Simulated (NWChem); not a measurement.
## Run report: PF3, GW calculation (part 1 of 3)

System: PF3, SMILES FP(F)F.
Method: G0W0 (OLYP)/pc-0, RKS (NWChem 7.3.0).

The geometry comes from this level: GFN2-xTB.

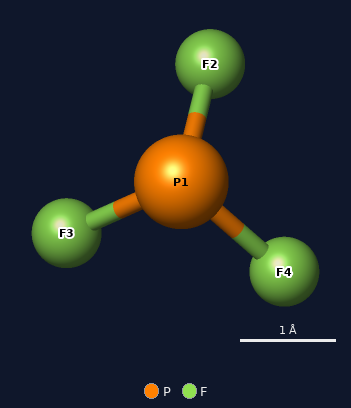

The input geometry (ball-and-stick view, seen on its broad side; atoms are numbered from 1 in the order of the input). Bond lengths as drawn: F–P 1.60 Å.

Input:
```
start f3p
title "F3P"
memory stack 880 mb heap 220 mb global 1100 mb
geometry units angstroms noautosym nocenter noautoz
 P     -0.004630     0.005090     0.642290
 F      1.349610    -0.029560    -0.203150
 F     -0.648490     1.180250    -0.228190
 F     -0.696500    -1.155780    -0.210950
end
basis spherical
 * library pc-0
end
basis "ri basis" spherical bse
 * library def2-universal-JKFIT
end
dft
 xc optx lyp
 grid xfine
 direct
end
gw
 method analytic
 states alpha occ 5 vir 1
end
task dft gw
```

Run as:
```bash
nwchem f3p.nw > f3p.out
```

Output:
```
Northwest Computational Chemistry Package (NWChem) 7.3.0
             --------------------------------------------------------

           Job information
           ---------------

    nwchem branch   = 7.3.0
    use scalapack   = T
    input           = f3p.nw
    prefix          = f3p.
    data base       = ./f3p.db
    status          = startup
    nproc           =        1

           Memory information
           ------------------

    heap     =     28835840 doubles =      220.0 Mbytes
    stack    =    115343357 doubles =      880.0 Mbytes
    global   =    144179200 doubles =     1100.0 Mbytes (distinct from heap & stack)
    total    =    288358397 doubles =     2200.0 Mbytes
    verify   = yes
    hardfail = no

           Directory information
           ---------------------

  0 permanent = .
  0 scratch   = .

                                NWChem Input Module
                                -------------------

                                        F3P
                                        ---

 Scaling coordinates for geometry "geometry" by  1.889725989
 (inverse scale =  0.529177249)

                             Geometry "geometry" -> ""
                             -------------------------

 Output coordinates in angstroms (scale by  1.889725989 to convert to a.u.)

  No.       Tag          Charge          X              Y              Z
 ---- ---------------- ---------- -------------- -------------- --------------
    1 P                   15.0000    -0.00463000     0.00509000     0.64229000
    2 F                    9.0000     1.34961000    -0.02956000    -0.20315000
    3 F                    9.0000    -0.64849000     1.18025000    -0.22819000
    4 F                    9.0000    -0.69650000    -1.15578000    -0.21095000

      Atomic Mass
      -----------

      P                 30.973760
      F                 18.998400

 Effective nuclear repulsion energy (a.u.)     189.1903119227

            Nuclear Dipole moment (a.u.)
            ----------------------------
        X                 Y               Z
 ---------------- ---------------- ----------------
    -0.0526666633     0.0577122317     7.2825126312

            XYZ format geometry
            -------------------
     4
 geometry
 P                    -0.00463000     0.00509000     0.64229000
 F                     1.34961000    -0.02956000    -0.20315000
 F                    -0.64849000     1.18025000    -0.22819000
 F                    -0.69650000    -1.15578000    -0.21095000

 ==============================================================================
                                internuclear distances
 ------------------------------------------------------------------------------
       center one      |      center two      | atomic units |  angstroms
 ------------------------------------------------------------------------------
    2 F                |   1 P                |     3.01761  |     1.59685
    3 F                |   1 P                |     3.01960  |     1.59790
    4 F                |   1 P                |     3.02021  |     1.59822
 ------------------------------------------------------------------------------
                         number of included internuclear distances:          3
 ==============================================================================

 ==============================================================================
                                 internuclear angles
 ------------------------------------------------------------------------------
        center 1       |       center 2       |       center 3       |  degrees
 ------------------------------------------------------------------------------
    2 F                |   1 P                |   3 F                |    93.97
    2 F                |   1 P                |   4 F                |    93.94
    3 F                |   1 P                |   4 F                |    93.95
 ------------------------------------------------------------------------------
                            number of included internuclear angles:          3
 ==============================================================================

 Summary of "ao basis" -> "" (spherical)
 ------------------------------------------------------------------------------
       Tag                 Description            Shells   Functions and Types
 ---------------- ------------------------------  ------  ---------------------
 *                            pc-0                    on all atoms

 Summary of "ri basis" -> "" (spherical)
 ------------------------------------------------------------------------------
       Tag                 Description            Shells   Functions and Types
 ---------------- ------------------------------  ------  ---------------------
 *                    def2-universal-JKFIT            on all atoms

                                 NWChem GW Module
                                 ----------------

                                        F3P

                                 NWChem DFT Module
                                 -----------------

                                        F3P

 **** WARNING Zero Coefficient **** on atom "               P"
 angular momentum value: 0  standard basis set name: "pc-0"
 input line that generated warning:
   213:       0.899080E+04           0.482060E-02           0.000000E+00           0.000000E+00

 **** WARNING Zero Coefficient **** on atom "               P"
 angular momentum value: 0  standard basis set name: "pc-0"
 input line that generated warning:
   213:       0.899080E+04           0.482060E-02           0.000000E+00           0.000000E+00

 **** WARNING Zero Coefficient **** on atom "               P"
 angular momentum value: 0  standard basis set name: "pc-0"
 input line that generated warning:
   214:       0.135240E+04           0.363920E-01           0.289000E-02           0.000000E+00

 **** WARNING Zero Coefficient **** on atom "               P"
 angular momentum value: 0  standard basis set name: "pc-0"
 input line that generated warning:
   218:       0.518810E+01           0.000000E+00          -0.701800E+00           0.125340E+00

 **** WARNING Zero Coefficient **** on atom "               P"
 angular momentum value: 0  standard basis set name: "pc-0"
 input line that generated warning:
   219:       0.187780E+01           0.000000E+00           0.000000E+00           0.224270E+00

 **** WARNING Zero Coefficient **** on atom "               P"
 angular momentum value: 0  standard basis set name: "pc-0"
 input line that generated warning:
   219:       0.187780E+01           0.000000E+00           0.000000E+00           0.224270E+00

 **** WARNING Zero Coefficient **** on atom "               P"
 angular momentum value: 1  standard basis set name: "pc-0"
 input line that generated warning:
   223:       0.111640E+03           0.286630E-01           0.000000E+00

 **** WARNING Zero Coefficient **** on atom "               P"
 angular momentum value: 1  standard basis set name: "pc-0"
 input line that generated warning:
   227:       0.549430E+00           0.000000E+00           0.416130E+00

 **** WARNING Zero Coefficient **** on atom "               F"
 angular momentum value: 0  standard basis set name: "pc-0"
 input line that generated warning:
   107:       0.103510E+04           0.193510E-01           0.000000E+00

 **** WARNING Zero Coefficient **** on atom "               F"
 angular momentum value: 0  standard basis set name: "pc-0"
 input line that generated warning:
   110:       0.939210E+01           0.000000E+00           0.516810E+00

                      Basis "ao basis" -> "ao basis" (spherical)
                      -----
  [basis functions not shown]

 Summary of "ao basis" -> "ao basis" (spherical)
 ------------------------------------------------------------------------------
       Tag                 Description            Shells   Functions and Types
 ---------------- ------------------------------  ------  ---------------------
 P                            pc-0                   7       13   4s3p
 F                            pc-0                   5        9   3s2p

 Summary of "ao basis" -> "ao basis" (spherical)
 ------------------------------------------------------------------------------
       Tag                 Description            Shells   Functions and Types
 ---------------- ------------------------------  ------  ---------------------
 P                            pc-0                   7       13   4s3p
 F                            pc-0                   5        9   3s2p

  Caching 1-el integrals

            General Information
            -------------------
          SCF calculation type: DFT
          Wavefunction type:  closed shell.
          No. of atoms     :     4
          No. of electrons :    42
           Alpha electrons :    21
            Beta electrons :    21
          Charge           :     0
          Spin multiplicity:     1
          Use of symmetry is: off; symmetry adaption is: off
          Maximum number of iterations:  50
          This is a Direct SCF calculation.
          AO basis - number of functions:    40
                     number of shells:    22
          Convergence on energy requested:  1.00D-06
          Convergence on density requested:  1.00D-05
          Convergence on gradient requested:  5.00D-04

              XC Information
              --------------
                        Slater Exchange Functional  1.052 local
                      OPTX     Exchange Functional  1.432 non-local
              Lee-Yang-Parr Correlation Functional  1.000

             Grid Information
             ----------------
          Grid used for XC integration:  xfine
          Radial quadrature: Mura-Knowles
          Angular quadrature: Lebedev.
          Tag              B.-S. Rad. Rad. Pts. Rad. Cut. Ang. Pts.
          ---              ---------- --------- --------- ---------
          P                   1.00      125           5.0      1454
          F                   0.50      100           6.0      1454
          Grid pruning is: on
          Number of quadrature shells:   425
          Spatial weights used:  Erf1

          Convergence Information
          -----------------------
          Convergence aids based upon iterative change in
          total energy or number of iterations.
          Levelshifting, if invoked, occurs when the
          HOMO/LUMO gap drops below (HL_TOL):  1.00D-02
          DIIS, if invoked, will attempt to extrapolate
          using up to (NFOCK): 10 stored Fock matrices.

                    Damping( 0%)  Levelshifting(0.5)       DIIS
                  --------------- ------------------- ---------------
          dE  on:    start            ASAP                start
          dE off:    2 iters         50 iters            50 iters

      Screening Tolerance Information
      -------------------------------
          Density screening/tol_rho:  1.00D-10
          AO Gaussian exp screening on grid/accAOfunc:  14
          CD Gaussian exp screening on grid/accCDfunc:  20
          XC Gaussian exp screening on grid/accXCfunc:  20
          Schwarz screening/accCoul:  1.00D-08

      Superposition of Atomic Density Guess
      -------------------------------------

 Sum of atomic energies:        -637.62918470

      Non-variational initial energy
      ------------------------------

 Total energy =    -638.071049
 1-e energy   =   -1265.672651
 2-e energy   =     438.411290
 HOMO         =      -0.311788
 LUMO         =       0.141390

   Time after variat. SCF:      0.1
   Time prior to 1st pass:      0.1

 Grid_pts file          = ./f3p.gridpts.0
 Record size in doubles =  12289        No. of grid_pts per rec  =   3070
 Max. records in memory =    223        Max. recs in file   = *********

 Grid integrated density:      41.999998176549
 Requested integration accuracy:   0.10E-07

           Memory utilization after 1st SCF pass:
           Heap Space remaining (MW):        0.00                  12
          Stack Space remaining (MW):      115.34           115342980
```

Time and hardware: the NWChem run behind this (4 atoms in its input) took 4.2 s on one thread of AMD EPYC 7B13 (Zen 3). The host was shared with other jobs, which can slow a run.
